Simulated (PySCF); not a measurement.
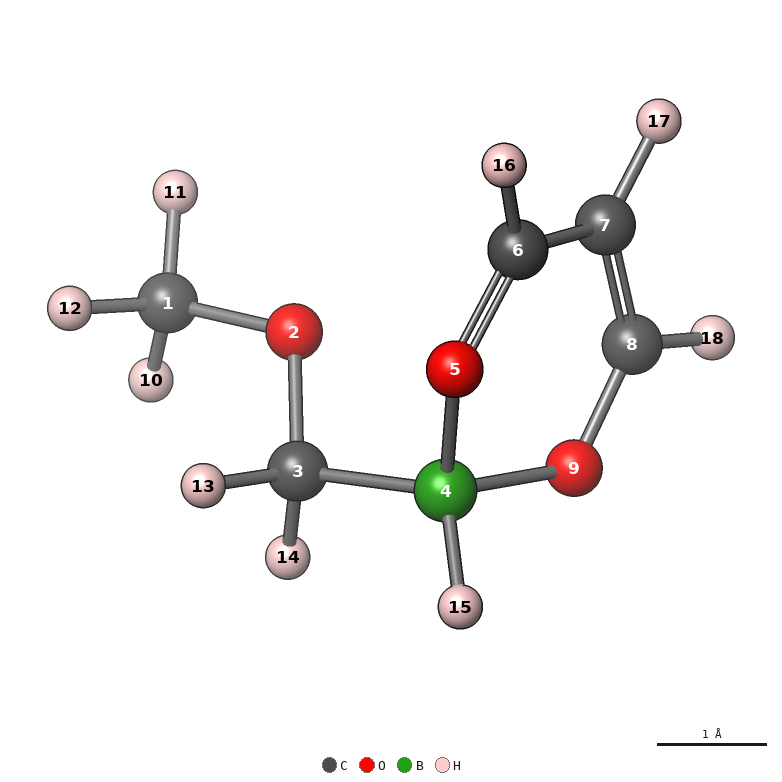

Orthographic view. Atoms fade into the background with distance from the viewer. The computed structure is the end point of a PBE0-D3(BJ)/def2-SVP optimisation. No frequency run is at hand to confirm it as a minimum.

Write a MOL file (V2000) with the atoms in numerical order, bonds sorted by atom number with the orders drawn, and coordinates in the frame of the picture: x right, y up, z towards the viewer, origin at the mean position.

```
C5H9BO3
                    3D

 18 18  0  0  0  0  0  0  0  0999 V2000
   -2.1500    0.4900   -1.3500 C   0  0  0  0  0  0  0  0  0  0  0  0
   -0.9800    0.2200   -0.6500 O   0  0  0  0  0  0  0  0  0  0  0  0
   -0.9500   -1.0600   -0.0500 C   0  0  0  0  0  0  0  0  0  0  0  0
    0.4100   -1.2400    0.7600 B   0  0  2  0  0  0  0  0  0  0  0  0
    0.5000   -0.1200    1.8200 O   0  0  0  0  0  0  0  0  0  0  0  0
    1.0800    0.9800    1.5800 C   0  0  0  0  0  0  0  0  0  0  0  0
    1.8800    1.2100    0.4700 C   0  0  0  0  0  0  0  0  0  0  0  0
    2.1300    0.1100   -0.3500 C   0  0  0  0  0  0  0  0  0  0  0  0
    1.6000   -1.0300   -0.1900 O   0  0  0  0  0  0  0  0  0  0  0  0
   -2.3000   -0.2200   -2.1900 H   0  0  0  0  0  0  0  0  0  0  0  0
   -2.0700    1.5100   -1.7700 H   0  0  0  0  0  0  0  0  0  0  0  0
   -3.0500    0.4400   -0.7100 H   0  0  0  0  0  0  0  0  0  0  0  0
   -1.8200   -1.1900    0.6300 H   0  0  0  0  0  0  0  0  0  0  0  0
   -1.0400   -1.8500   -0.8200 H   0  0  0  0  0  0  0  0  0  0  0  0
    0.5500   -2.3100    1.3200 H   0  0  0  0  0  0  0  0  0  0  0  0
    0.9500    1.7500    2.3500 H   0  0  0  0  0  0  0  0  0  0  0  0
    2.3800    2.1600    0.3100 H   0  0  0  0  0  0  0  0  0  0  0  0
    2.8700    0.1700   -1.1700 H   0  0  0  0  0  0  0  0  0  0  0  0
  1  2  1  0
  1 10  1  0
  1 11  1  0
  1 12  1  0
  2  3  1  0
  3  4  1  0
  3 13  1  0
  3 14  1  0
  4  5  1  0
  4  9  1  0
  4 15  1  0
  5  6  2  0
  6  7  1  0
  6 16  1  0
  7  8  2  0
  7 17  1  0
  8  9  1  0
  8 18  1  0
M  CHG  2   4  -1   5   1
M  END
```

Timing: the PBE0-D3(BJ)/def2-SVP geometry optimisation behind this (18 atoms in its input) took 3.2 min of wall time on one thread of Intel Xeon at 2.5 GHz, with a peak memory of 0.79 GiB. The host was shared, so the time is rough.
